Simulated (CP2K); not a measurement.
# 1,3,4-thiadiazole: bond lengths and angles

1,3,4-thiadiazole (C₂H₂N₂S), its geometry optimised with PBE in CP2K. Hydrogen atoms carry no label.

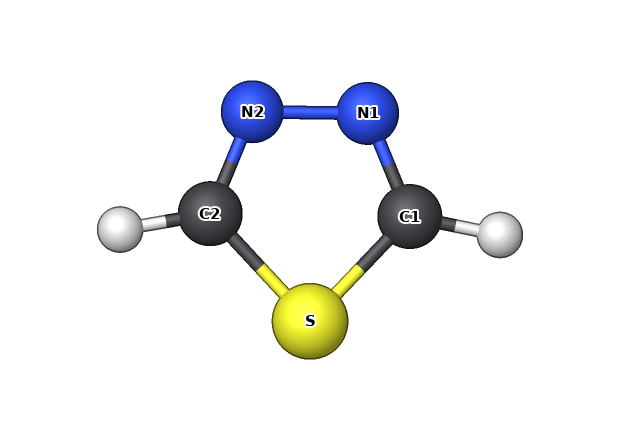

All atoms other than hydrogen lie in one plane, to within 0.01 Å. Among the bonds without hydrogen the shortest is a C–N bond with 1.313 Å, the longest a C–S bond with 1.727 Å.

| bond | length (Å) |
| --- | --- |
| C1–N1 | 1.313 |
| C1–S | 1.727 |
| N1–N2 | 1.367 |
| N2–C2 | 1.313 |
| C2–S | 1.727 |

```
   angle  degrees
 N1–C1–S    114.4
C1–N1–N2    112.4
N1–N2–C2    112.3
 N2–C2–S    114.4
 C1–S–C2     86.5
```

Measured cost: 3.9 min on 2 threads of Arm Neoverse V2, shared host (CP2K, relaxation, PBE, C2H2N2S, 7 atoms, basis TZV2P-MOLOPT).
